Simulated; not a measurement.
# Layer-resolved density of states of CO/Pd(111)

The density of states of CO/Pd(111), projected onto the atoms of each layer (PBE-D3(BJ), 6 × 6 k-points in the plane). Symbols along the top name the layers, the dashed line is the Fermi level. The brightest or darkest 1 % of values share one colour.

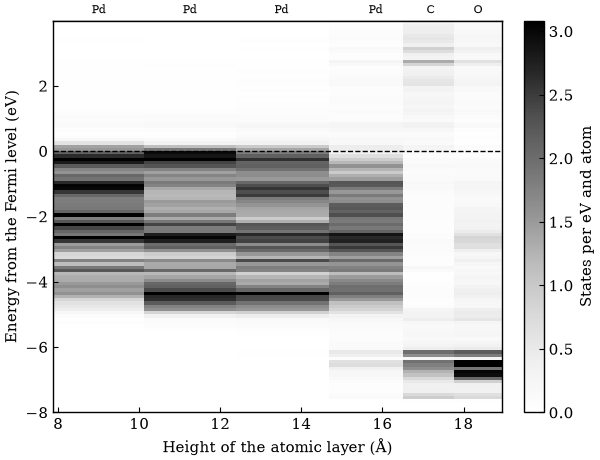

The filled O states in this window gather around −6.5 eV: 56 % of them lie within 0.75 eV of it. Within 1 eV of the Fermi level the Pd layers at 9.0 and 11.2 Å have the most states, 1.36 per eV and atom, and the O layer at 18.4 Å the fewest, 0.11. There is one CO to 13.1 Å² of surface. CO sits on the upper face alone, in fcc hollows; whether it would rather sit elsewhere isn't told here. The lower face is bare.

Unless a measurement is named, the values are calculated.

The run (relaxation of atoms and DOS, PBE-D3(BJ), Pd8CO, 20 atoms, k-mesh 6×6×1, cutoff 420 eV) took 4.6 min on 4 threads of Arm Neoverse V2, shared host.
